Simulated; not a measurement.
**Run report: GaP, geometry relaxation (part 1 of 2)**

- system: GaP (slab, 4 atoms in the cell)
- method: DFT PBE+D3(BJ), scalar-relativistic, plane waves, PAW, no spin polarisation

The input holds or restrains some coordinates. Figures and captions count atoms from 1; the log counts them from 0 in places.

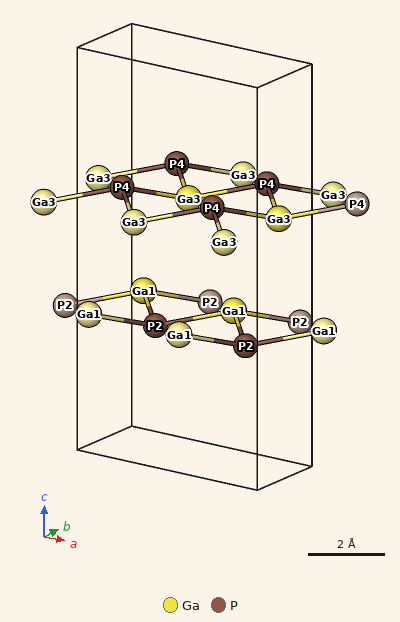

*The structure as given in the input (ball-and-stick view of the 2 × 1 repeat of the cell, with the vacuum cut short, seen slightly off an axis; neighbours outside the cell are drawn fainter; atoms are numbered from 1 in the order of the input).*

Near neighbours in the crystal (not all of them lie inside the picture): Ga has 3 P at 2.31 Å; P has 3 Ga at 2.31 Å.

**The input**
```yaml
crystal:
  lattice:
    - [3.8810982389, 0.0, 0.0]
    - [-1.9405491194, 3.3611296695, 0.0]
    - [0.0, 0.0, 18.2908067488]
  atoms:
    - { symbol: Ga, position: [0.3333333333, 0.6666666667, 0.2759278322] }
    - { symbol: P, position: [0.6666666667, 0.3333333333, 0.2460252334] }
    - { symbol: Ga, position: [0.8333333333, 0.6666666667, 0.4265759271] }
    - { symbol: P, position: [0.5, 1.0, 0.4564893269] }
basis:
  ecutwfc: 420
kpoints:
  mp_grid: { grid: [9, 9, 1] }
hamiltonian:
  xc: pbe
  dispersion: d3bj
scf:
  occupations: { method: gaussian, width: 0.05 }
output:
  forces: true
  eigenvalues: true
relax:
  adjacent_minimum: "off"
  f_tol: 0.003
  max_steps: 20
  constraints: [{ site: 1 }, { sites: [0, 2, 3], fix: xy }]
efield:
  axis: 3
  dipole_correction: true
  ramp_width: 0.04
```

Run as:
```bash
dft run input.yaml --threads 1 --pin off --max-ram 3072MiB --backend cpu --events-out ev --progress --plain --runs-dir out
```

**The program's output**
```
Engine: dft, x86_64-unknown-linux-gnu
Pseudopotentials: kind: paw
Pseudopotential: Ga, paw, valence charge 13, recommended cutoff 420 eV (normal), Ga.paw
Pseudopotential: P, paw, valence charge 5, recommended cutoff 420 eV (normal), P.paw
Functional definition: PBE
  parameter kappa = 0.804
  parameter beta = 0.06672455060314922
  exchange = pbe_x(kappa = kappa, mu = beta*pi^2/3)
  correlation = pbe_c(beta = beta)
Crystal: 4 atoms, lattice volume = 238.601 Å³
Basis set: ecut = 420 eV, 4729 PW (Γ), exchange–correlation on 54×54×250 points (8 copies of the dense FFT grid, shifted against one another)
Bands: 22, of which v1, the nominal top of the filled ones, is band 18 counted from 1 (17 counted from 0)
Symmetry: 2 space group operations
Space group: Cm (ITA 8), of the structure as read, at distance tolerance 6.2e-5 Å
k-points: 25 of 81 (time reversal used)
Non-local potential: Ga, projectors of the file, l = 0: 2, l = 1: 2, l = 2: 3, l = 3: 1
Non-local potential: P, projectors of the file, l = 0: 2, l = 1: 2, l = 2: 2
PAW form: soft (Blöchl's): semilocal exchange-correlation on the pseudo side does not see the compensation charge
PAW one-centre angular grid: Ga, 590 points (default); XC on 64 Gauss nodes
PAW one-centre angular grid: P, 110 points (default); XC on 64 Gauss nodes
Initial density: superposition of atomic densities (neutral atoms: chi_scale 0, normalization atom), corrected by the library's trained network
Initial wavefunctions: pseudopotential atomic-orbital guess
Functional: x = pbe(κ = 0.804, μ = 0.2195149727645171), c = pbe(β = 0.06672455060314922)
SCF iter   1: F=—  HF=-9078.216106 eV  |F-HF|=—  |Δ(HF+E_count)|=         —  Δρ=2.22e-3  dr2=1.84e-2  ethr=1.77e-3  p=-0.000 e·Å  D=-2.05e-5 V/Å  ΔV_dip=0.00 eV  dr2_dipole=2.99e-10  V_vac-E_F(+/−)=4.89/4.88 eV  ⟨swp⟩=8.4  Hψ=3373  notcnv=0
efield: sawtooth ramp at fractional position 0.8313 (placed from the atoms, in the widest stretch of the axis that holds none; the zero of the levels goes with the place), width 0.0400; the density the first Hamiltonian is built on has a dipole p = -0.000 e·Å; the dipole correction subtracts the counter field D = -2.05e-5 V/Å, which shifts the + side's vacuum level by +0.00 eV against the − side's; the planar-averaged density in the ramp window peaks in size at 6.3e-5 e/Å³
preconditioner: auto → Resta (q_TF=auto, 1.991 Å⁻¹)  ε∞=2.2  [insulator: Δε(μ)=1.153 eV  Ē_g=13.320 eV  σ=0.050 eV  W_gap=1.00  n_scr=28 (ndim 8)  ℏωp=14.4 eV  f_vac=0.588  D(μ)=0.00/eV (n_scr^D=0)  ε∞_Penn≈2.2  vacuum switching on, ρ_ref=1.3e-2 e/Å³]
SCF iter   2: F=—  HF=-9078.209996 eV  |F-HF|=—  |Δ(HF+E_count)|=   6.11e-3  Δρ=1.09e-3  dr2=2.91e-3  ethr=5.11e-5  p=-0.000 e·Å  D=-6.35e-6 V/Å  ΔV_dip=0.00 eV  dr2_dipole=1.55e-8  V_vac-E_F(+/−)=5.01/5.01 eV  ⟨swp⟩=2.1  Hψ=1300  notcnv=0
SCF iter   3: F=—  HF=-9078.209671 eV  |F-HF|=—  |Δ(HF+E_count)|=   3.25e-4  Δρ=4.34e-4  dr2=5.60e-4  ethr=8.10e-6  p=-0.000 e·Å  D=-4.83e-5 V/Å  ΔV_dip=0.00 eV  dr2_dipole=4.56e-8  V_vac-E_F(+/−)=5.04/5.04 eV  ⟨swp⟩=2.0  Hψ=1000  notcnv=0
SCF iter   4: F=—  HF=-9078.209784 eV  |F-HF|=—  |Δ(HF+E_count)|=   1.13e-4  Δρ=1.38e-4  dr2=6.61e-5  ethr=1.55e-6  p=0.000 e·Å  D=3.36e-5 V/Å  ΔV_dip=-0.00 eV  dr2_dipole=2.24e-7  V_vac-E_F(+/−)=5.07/5.07 eV  ⟨swp⟩=2.0  Hψ=1000  notcnv=0
SCF iter   5: F=—  HF=-9078.209814 eV  |F-HF|=—  |Δ(HF+E_count)|=   3.05e-5  Δρ=5.64e-5  dr2=1.53e-5  ethr=1.84e-7  p=-0.000 e·Å  D=-1.68e-4 V/Å  ΔV_dip=0.00 eV  dr2_dipole=1.22e-6  V_vac-E_F(+/−)=5.08/5.07 eV  ⟨swp⟩=3.0  Hψ=1132  notcnv=0
SCF iter   6: F=—  HF=-9078.209817 eV  |F-HF|=—  |Δ(HF+E_count)|=   2.56e-6  Δρ=2.38e-5  dr2=8.30e-6  ethr=4.25e-8  p=0.000 e·Å  D=2.06e-4 V/Å  ΔV_dip=-0.00 eV  dr2_dipole=3.35e-6  V_vac-E_F(+/−)=5.07/5.08 eV  ⟨swp⟩=2.0  Hψ=1000  notcnv=0
SCF iter   7: F=—  HF=-9078.209816 eV  |F-HF|=—  |Δ(HF+E_count)|=   6.82e-7  Δρ=1.11e-5  dr2=5.02e-7  ethr=2.30e-8  p=-0.000 e·Å  D=-6.58e-5 V/Å  ΔV_dip=0.00 eV  dr2_dipole=9.07e-8  V_vac-E_F(+/−)=5.07/5.07 eV  ⟨swp⟩=2.0  Hψ=606  notcnv=0
SCF iter   8: F=-9078.209817 eV  HF=-9078.209817 eV  |F-HF|=2.06e-7  |Δ(HF+E_count)|=   6.02e-7  Δρ=4.00e-6  dr2=3.47e-8  ethr=6.25e-10  p=-0.000 e·Å  D=-2.96e-5 V/Å  ΔV_dip=0.00 eV  dr2_dipole=6.18e-10  V_vac-E_F(+/−)=5.07/5.07 eV  ⟨swp⟩=7.2  Hψ=2664  notcnv=0
SCF 1 converged in 8 iterations: F = -9078.209817 eV  dr2 = 3.47e-8
  greatest PAW one-centre occupation: 0.995 electrons in one spin orbital (limit 2), on the Ga atom at site 0 (counted from 0), in its partial waves of l = 2
relax step   1: F+E_penalty+E_count = -9078.20981714 eV  Δ(F+E_penalty+E_count) = +0.000e0 eV  max|allowed force component| = 9.597e-2 eV/Å  Δτ_max = 0.0000 Å  (8 SCF iters, dr2 threshold 2.25e-7 eV, accepted)
Initial density: handed on by an earlier stage of this run
Initial wavefunctions: those handed on with the density
iter 1 solved again at ethr=2.21e-4 eV; its pass at ethr=3.10e-3 eV (dr2=7.95e-2 eV) is discarded
SCF iter   1: F=—  HF=-9078.235464 eV  |F-HF|=—  |Δ(HF+E_count)|=         —  Δρ=6.45e-3  dr2=8.18e-2  ethr=2.21e-4  p=-0.000 e·Å  D=-2.93e-5 V/Å  ΔV_dip=0.00 eV  dr2_dipole=2.96e-3  V_vac-E_F(+/−)=5.05/5.05 eV  ⟨swp⟩=1.8  Hψ=3011  notcnv=0
efield: sawtooth ramp at fractional position 0.8313 (handed on by an earlier solve), width 0.0400; the density the first Hamiltonian is built on has a dipole p = -0.000 e·Å; the dipole correction subtracts the counter field D = -2.93e-5 V/Å, which shifts the + side's vacuum level by +0.00 eV against the − side's; the planar-averaged density in the ramp window peaks in size at 2.1e-6 e/Å³
preconditioner: auto → Resta (q_TF=auto, 1.991 Å⁻¹)  ε∞=2.2  [insulator: Δε(μ)=1.132 eV  Ē_g=13.404 eV  σ=0.050 eV  W_gap=1.00  n_scr=28 (ndim 8)  ℏωp=14.4 eV  f_vac=0.602  D(μ)=0.00/eV (n_scr^D=0)  ε∞_Penn≈2.2  vacuum switching on, ρ_ref=1.3e-2 e/Å³]
SCF iter   2: F=—  HF=-9078.228498 eV  |F-HF|=—  |Δ(HF+E_count)|=   6.97e-3  Δρ=3.05e-3  dr2=2.69e-2  ethr=2.21e-4  p=0.021 e·Å  D=1.56e-2 V/Å  ΔV_dip=-0.28 eV  dr2_dipole=7.88e-3  V_vac-E_F(+/−)=4.82/5.11 eV  ⟨swp⟩=4.0  Hψ=1207  notcnv=0
SCF iter   3: F=—  HF=-9078.229303 eV  |F-HF|=—  |Δ(HF+E_count)|=   8.05e-4  Δρ=2.08e-3  dr2=2.51e-2  ethr=7.48e-5  p=-0.010 e·Å  D=-7.21e-3 V/Å  ΔV_dip=0.13 eV  dr2_dipole=8.24e-3  V_vac-E_F(+/−)=5.08/4.95 eV  ⟨swp⟩=2.9  Hψ=793  notcnv=0
SCF iter   4: F=—  HF=-9078.227223 eV  |F-HF|=—  |Δ(HF+E_count)|=   2.08e-3  Δρ=9.07e-4  dr2=1.93e-3  ethr=6.97e-5  p=0.007 e·Å  D=5.30e-3 V/Å  ΔV_dip=-0.10 eV  dr2_dipole=5.48e-4  V_vac-E_F(+/−)=4.98/5.08 eV  ⟨swp⟩=2.2  Hψ=723  notcnv=0
SCF iter   5: F=—  HF=-9078.227457 eV  |F-HF|=—  |Δ(HF+E_count)|=   2.35e-4  Δρ=2.16e-4  dr2=8.63e-5  ethr=5.37e-6  p=0.002 e·Å  D=1.60e-3 V/Å  ΔV_dip=-0.03 eV  dr2_dipole=2.25e-7  V_vac-E_F(+/−)=5.03/5.06 eV  ⟨swp⟩=2.1  Hψ=698  notcnv=0
SCF iter   6: F=—  HF=-9078.227489 eV  |F-HF|=—  |Δ(HF+E_count)|=   3.13e-5  Δρ=6.15e-5  dr2=7.28e-6  ethr=2.40e-7  p=0.002 e·Å  D=1.27e-3 V/Å  ΔV_dip=-0.02 eV  dr2_dipole=4.77e-7  V_vac-E_F(+/−)=5.03/5.06 eV  ⟨swp⟩=2.0  Hψ=1021  notcnv=0
SCF iter   7: F=—  HF=-9078.227489 eV  |F-HF|=—  |Δ(HF+E_count)|=   4.09e-7  Δρ=2.21e-5  dr2=7.03e-7  ethr=2.02e-8  p=0.002 e·Å  D=1.17e-3 V/Å  ΔV_dip=-0.02 eV  dr2_dipole=2.64e-8  V_vac-E_F(+/−)=5.04/5.06 eV  ⟨swp⟩=2.0  Hψ=1000  notcnv=0
SCF iter   8: F=-9078.227490 eV  HF=-9078.227490 eV  |F-HF|=3.54e-8  |Δ(HF+E_count)|=   6.44e-7  Δρ=4.78e-6  dr2=7.91e-8  ethr=1.60e-9  p=0.001 e·Å  D=1.14e-3 V/Å  ΔV_dip=-0.02 eV  dr2_dipole=8.16e-9  V_vac-E_F(+/−)=5.04/5.06 eV  ⟨swp⟩=7.6  Hψ=2632  notcnv=0
SCF 2 converged in 8 iterations: F = -9078.227490 eV  dr2 = 7.91e-8
  greatest PAW one-centre occupation: 0.995 electrons in one spin orbital (limit 2), on the Ga atom at site 2 (counted from 0), in its partial waves of l = 2
relax step   2: F+E_penalty+E_count = -9078.22748991 eV  Δ(F+E_penalty+E_count) = -1.767e-2 eV  max|allowed force component| = 1.694e-1 eV/Å  Δτ_max = 0.1928 Å  (8 SCF iters, dr2 threshold 5.76e-7 eV, accepted)
SCF iter   1: F=—  HF=-9078.252618 eV  |F-HF|=—  |Δ(HF+E_count)|=         —  Δρ=6.63e-3  dr2=7.20e-2  ethr=1.69e-3  p=0.001 e·Å  D=1.14e-3 V/Å  ΔV_dip=-0.02 eV  dr2_dipole=8.42e-5  V_vac-E_F(+/−)=5.03/5.05 eV  ⟨swp⟩=5.4  Hψ=2195  notcnv=0
efield: sawtooth ramp at fractional position 0.8313 (handed on by an earlier solve), width 0.0400; the density the first Hamiltonian is built on has a dipole p = 0.001 e·Å; the dipole correction subtracts the counter field D = 1.14e-3 V/Å, which shifts the + side's vacuum level by -0.02 eV against the − side's; the planar-averaged density in the ramp window peaks in size at 3.5e-6 e/Å³
preconditioner: auto → Resta (q_TF=auto, 1.991 Å⁻¹)  ε∞=2.2  [insulator: Δε(μ)=1.090 eV  Ē_g=13.429 eV  σ=0.050 eV  W_gap=1.00  n_scr=28 (ndim 8)  ℏωp=14.4 eV  f_vac=0.610  D(μ)=0.00/eV (n_scr^D=0)  ε∞_Penn≈2.2  vacuum switching on, ρ_ref=1.3e-2 e/Å³]
SCF iter   2: F=—  HF=-9078.244346 eV  |F-HF|=—  |Δ(HF+E_count)|=   8.27e-3  Δρ=3.00e-3  dr2=1.08e-2  ethr=2.00e-4  p=0.005 e·Å  D=3.51e-3 V/Å  ΔV_dip=-0.06 eV  dr2_dipole=5.33e-4  V_vac-E_F(+/−)=4.93/5.00 eV  ⟨swp⟩=4.0  Hψ=1378  notcnv=0
SCF iter   3: F=—  HF=-9078.244864 eV  |F-HF|=—  |Δ(HF+E_count)|=   5.18e-4  Δρ=1.61e-3  dr2=5.97e-3  ethr=2.99e-5  p=-0.005 e·Å  D=-3.82e-3 V/Å  ΔV_dip=0.07 eV  dr2_dipole=1.27e-3  V_vac-E_F(+/−)=5.06/4.99 eV  ⟨swp⟩=2.8  Hψ=1047  notcnv=0
SCF iter   4: F=—  HF=-9078.246337 eV  |F-HF|=—  |Δ(HF+E_count)|=   1.47e-3  Δρ=7.93e-4  dr2=1.13e-2  ethr=1.66e-5  p=0.009 e·Å  D=6.46e-3 V/Å  ΔV_dip=-0.12 eV  dr2_dipole=4.49e-3  V_vac-E_F(+/−)=4.98/5.10 eV  ⟨swp⟩=2.2  Hψ=775  notcnv=0
SCF iter   5: F=—  HF=-9078.245105 eV  |F-HF|=—  |Δ(HF+E_count)|=   1.23e-3  Δρ=2.09e-4  dr2=2.48e-4  ethr=1.66e-5  p=-0.000 e·Å  D=-1.25e-4 V/Å  ΔV_dip=0.00 eV  dr2_dipole=8.13e-5  V_vac-E_F(+/−)=5.04/5.04 eV  ⟨swp⟩=2.0  Hψ=633  notcnv=0
SCF iter   6: F=—  HF=-9078.245108 eV  |F-HF|=—  |Δ(HF+E_count)|=   2.76e-6  Δρ=6.61e-5  dr2=8.48e-6  ethr=6.89e-7  p=-0.002 e·Å  D=-1.19e-3 V/Å  ΔV_dip=0.02 eV  dr2_dipole=8.15e-7  V_vac-E_F(+/−)=5.05/5.03 eV  ⟨swp⟩=2.9  Hψ=1000  notcnv=0
SCF iter   7: F=-9078.245110 eV  HF=-9078.245110 eV  |F-HF|=3.97e-7  |Δ(HF+E_count)|=   1.91e-6  Δρ=1.86e-5  dr2=5.86e-7  ethr=4.98e-9  p=-0.002 e·Å  D=-1.32e-3 V/Å  ΔV_dip=0.02 eV  dr2_dipole=1.50e-10  V_vac-E_F(+/−)=5.05/5.03 eV  ⟨swp⟩=8.8  Hψ=3062  notcnv=0
SCF 3 converged in 7 iterations: F = -9078.245110 eV  dr2 = 5.86e-7
relax step   3: F+E_penalty+E_count = -9078.24511018 eV  Δ(F+E_penalty+E_count) = -1.762e-2 eV  max|allowed force component| = 6.723e-2 eV/Å  Δτ_max = 0.1948 Å  (7 SCF iters, dr2 threshold 1.79e-6 eV, accepted)
```

A run of the PBE+D3(BJ) relaxation behind this (4 atoms in its input) took 33 s on one thread of Intel Xeon 6975P-C (Granite Rapids), with a peak memory of 0.52 GiB. The host was shared, and the program was a development build.
